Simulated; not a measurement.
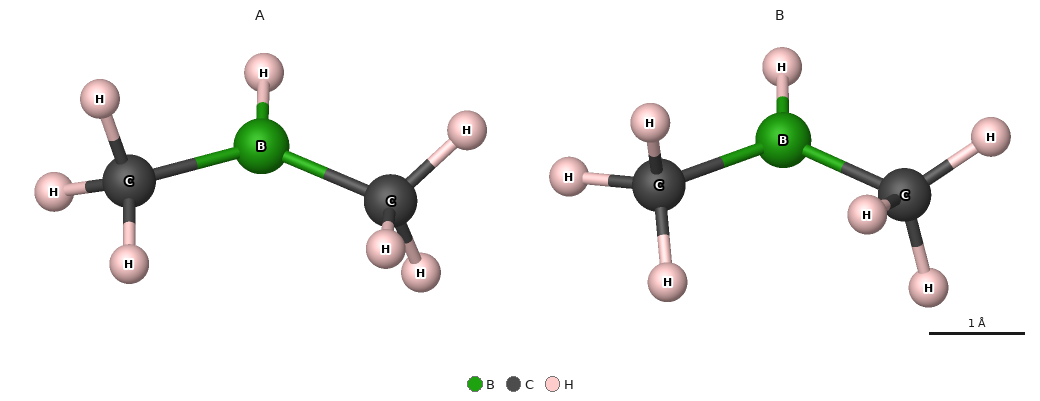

Two geometries of C₂H₇B, drawn at one scale. One is the start of a relaxation, the other its converged end. A ball-and-stick model, seen from a free direction.

The calculation used an electronic-structure code, RKS PBE0-D4/6-31G*. Set-up: no spin polarisation; force threshold 0.03 eV/Å; at most 50 steps.

**Which of the two is the end point?**

Structure A is the relaxed one. The run was meant to prepare an end point of a later path (reaction) calculation, from a guessed geometry; whether the relaxed structure still is that end point isn't judged here. Over 9 accepted moves (10 points after the start) the energy falls by 4.90 kcal/mol. The largest force component goes from 0.86 to 0.0042 eV/Å. The line search rejected the trial step at point 3 of the run, counted from 0. The forces were under the threshold at step 7 (counted from 0), but the run went on from there. The largest move after the best rigid fit is that of an H atom, 0.54 Å. Largest moves by element: H 0.54 Å, B 0.18 Å, C 0.11 Å. Among the contacts that change: B–C 1.582 → 1.565 Å, C–H 1.084 → 1.095 Å, B–C 1.556 → 1.565 Å. Among the angles between lasting bonds that change: B–C–H 100.0° → 115.1°, C–B–C 111.2° → 123.8°, C–B–H 125.5° → 118.1°. Among other motions, groups turn about B–C by about 20°.

Cost: the PBE0-D4/6-31G* relaxation behind this (10 atoms in its input) took 36 s (wall time) on one thread of Intel Xeon at 2.7 GHz, with a peak memory of 0.13 GiB. Command: `dft run input.yaml --threads 1 --pin off --max-ram 2048MiB --backend cpu --events-out ev --progress --plain --runs-dir out`. The host was shared, and the program was a development build.
